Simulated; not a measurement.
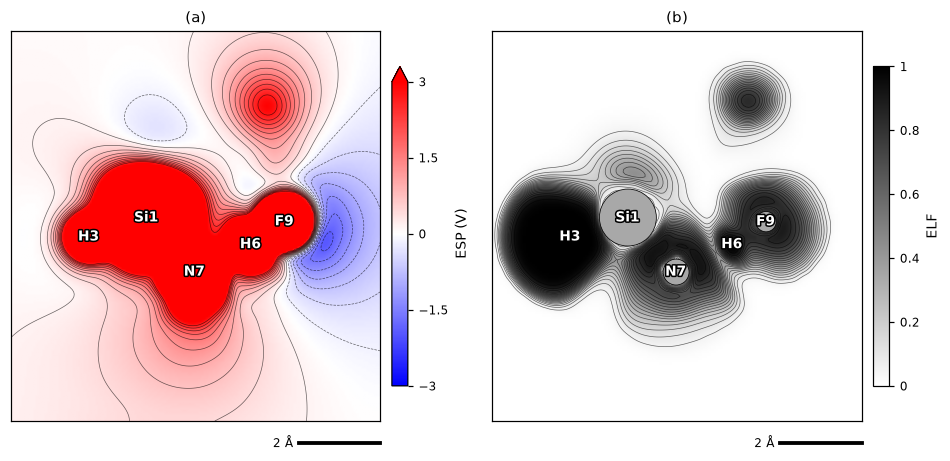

Figure. H₆N₂Si···H₂O···HF. (a) molecular electrostatic potential; (b) ELF on the plane of atoms H3, Si1 and N7. Grey discs cover the atomic cores in the ELF map.

Theory: RKS r2SCAN/6-31G*.

```yaml
atoms:
  - { symbol: Si, position_ang: [-0.7453, 0.3709, -1.1346] }
  - { symbol: O, position_ang: [1.5763, -1.6973, 1.0368] }
  - { symbol: H, position_ang: [-1.0962, 1.0930, -2.3919] }
  - { symbol: H, position_ang: [-1.8241, -0.6114, -0.8254] }
  - { symbol: N, position_ang: [0.8565, -0.1736, -1.2861] }
  - { symbol: H, position_ang: [-0.4690, 0.5023, 1.4956] }
  - { symbol: N, position_ang: [-0.7924, 1.4240, 0.3095] }
  - { symbol: H, position_ang: [0.9826, -1.1273, 1.5799] }
  - { symbol: F, position_ang: [-0.3269, -0.2199, 2.1881] }
  - { symbol: H, position_ang: [1.0964, -2.5375, 0.9992] }
  - { symbol: H, position_ang: [1.2765, -0.7834, -0.5704] }
  - { symbol: H, position_ang: [1.2977, -0.2424, -2.1927] }
  - { symbol: H, position_ang: [-1.7108, 1.8120, 0.5254] }
  - { symbol: H, position_ang: [-0.1214, 2.1905, 0.2665] }
```

### What do the fields say about this system?

Atoms in the plane: Si, H, N and F.
N7···H6 (1.54 Å): the ELF climbs to about 0.95 towards the hydrogen, whose own shell it is: by its geometry a hydrogen bond between the two molecules, with no shared pair.
Si–N (1.79 Å): the ELF peaks at about 0.90 between the atoms; a polar covalent bond.
F–H (1.01 Å): the ELF climbs to about 0.95 towards the hydrogen.
Si–H (1.49 Å): the ELF climbs to about 1 towards the hydrogen.
The ELF also peaks beside F9, away from the bonds: lone-pair regions.
Outside the dense part of the complex the potential is most negative (−2.0 V) near F9.

Timing: the r2SCAN/6-31G* relaxation behind this (14 atoms in its input) took 48 s on 2 threads of Intel Xeon 6975P-C (Granite Rapids), with a peak memory of 0.21 GiB. The command was `dft run input.yaml --threads 2 --pin off --max-ram 3072MiB --backend cpu --events-out ev --progress --plain --runs-dir out`. The host was shared with other jobs. The program was a development build.
